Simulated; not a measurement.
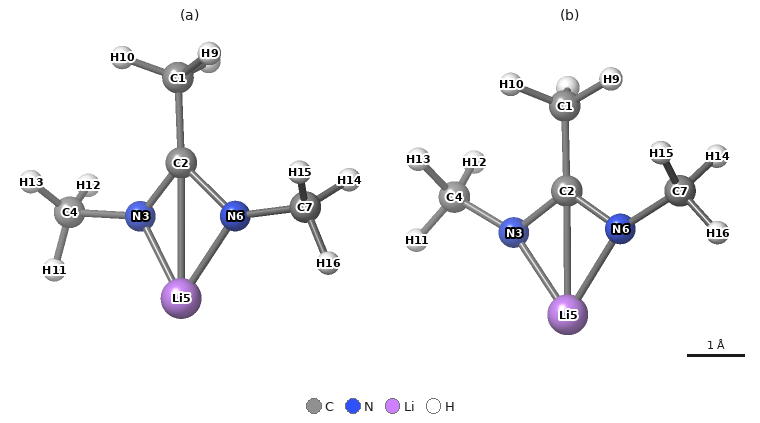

The structure of C4H9LiN2 (coarse preliminary run) before (left) and after (right) a relaxation, at one scale.

The picture is a ball-and-stick view, seen at a tilt.

The start comes from a force field.

These are results of RKS PBE-D4/def2-SVP, not measurements.

The input:
```yaml
crystal:
  periodic: [false, false, false]
  atoms:
    - {symbol: C, position_ang: [0.501000, -0.479600, 1.621500]}
    - {symbol: C, position_ang: [0.142900, -0.009100, 0.216200]}
    - {symbol: N, position_ang: [0.566900, -0.395200, -0.977900]}
    - {symbol: C, position_ang: [1.673200, -1.354800, -1.381600]}
    - {symbol: Li, position_ang: [-0.330100, 0.742500, -2.043000]}
    - {symbol: N, position_ang: [-0.897800, 0.868300, -0.340200]}
    - {symbol: C, position_ang: [-1.971800, 1.600600, 0.245300]}
    - {symbol: H, position_ang: [-0.101400, -1.322700, 1.849200]}
    - {symbol: H, position_ang: [0.194100, 0.397400, 2.357400]}
    - {symbol: H, position_ang: [1.536400, -0.663700, 1.725400]}
    - {symbol: H, position_ang: [1.691400, -1.339200, -2.461100]}
    - {symbol: H, position_ang: [1.305200, -2.374200, -1.044800]}
    - {symbol: H, position_ang: [2.526800, -1.090500, -0.928400]}
    - {symbol: H, position_ang: [-2.726700, 0.908900, 0.754900]}
    - {symbol: H, position_ang: [-1.607400, 2.303800, 0.992200]}
    - {symbol: H, position_ang: [-2.525600, 2.184900, -0.540800]}
basis:
  gaussian: {orbitals: def2-SVP}
hamiltonian: {xc: pbe, dispersion: d4}
relax: {f_tol: 0.03, max_steps: 200}
```

Run as
```bash
dft run in.yaml --threads 4 --pin off --events-out ev --progress --plain --max-ram 11315MiB
```

### Describe what moved and what it gained.

The energy falls by 2.618 eV in 17 accepted moves (18 points after the start). The largest force component goes from 6.1 to 0.016 eV/Å. The line search rejected the trial step at point 10 of the run, counted from 0. The largest move after the best rigid fit is that of H9, 0.72 Å. Largest moves by element: H 0.72 Å, C 0.52 Å, Li 0.35 Å, N 0.32 Å. Some distances before and after: C2–Li5 2.427 → 2.209 Å, C2–N6 1.471 → 1.344 Å, C4–H13 1.002 → 1.121 Å, Li5–N6 1.799 → 1.887 Å. Among the angles between lasting bonds that change: C4–N3–Li5 127.3° → 155.0°, N3–C2–N6 93.4° → 116.3°, Li5–N6–C7 131.5° → 154.0°. The run took 34 s on 4 threads of Arm Neoverse V2 (shared host).
